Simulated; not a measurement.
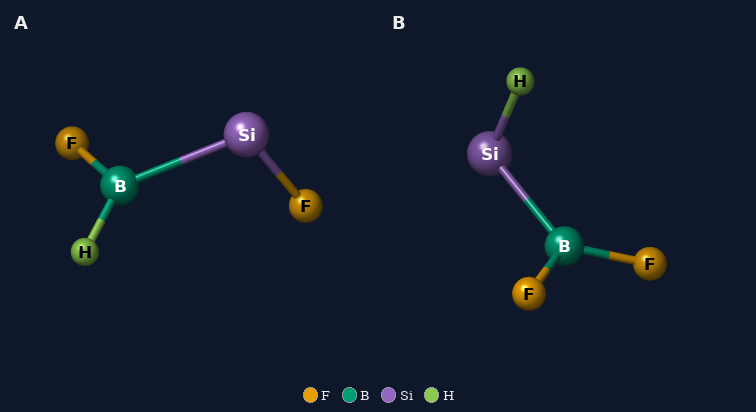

2 stationary structures of one formula. Geometries: PBE0-D4/def2-TZVP. Electronic energies: ωB97M-V/def2-TZVPP, without zero-point energy. No frequency run is at hand to confirm each as a minimum.

Which is lowest in energy, and by how much?

Answer. B is lowest (Cs); A lies 30.9 kJ/mol above it (C1).

Give E(B) − E(A) in kJ/mol at these levels too: RHF-CCSD(T) (frozen core)/def2-TZVPP; r2SCAN-D4/def2-TZVPP; ωB97M-V/def2-TZVPP; B3LYP-D4/def2-TZVPP; PBE-D4/def2-TZVPP; PBE0-D4/def2-TZVP; PBE0-D4/def2-TZVPP.

```tsv
level	E(B) − E(A) (kJ/mol)
RHF-CCSD(T) (frozen core)/def2-TZVPP	−35.8
r2SCAN-D4/def2-TZVPP	−38.9
ωB97M-V/def2-TZVPP	−30.9
B3LYP-D4/def2-TZVPP	−30.3
PBE-D4/def2-TZVPP	−35.1
PBE0-D4/def2-TZVP	−37.9
PBE0-D4/def2-TZVPP	−37.7
```

Time and hardware: 14 timed runs behind this (inputs of 5 atoms) needed 1.1 to 27 s of wall time each (median 2.9 s), on 2 threads of Arm Neoverse V1. The hosts were shared, so the times are rough. The program was a development build.
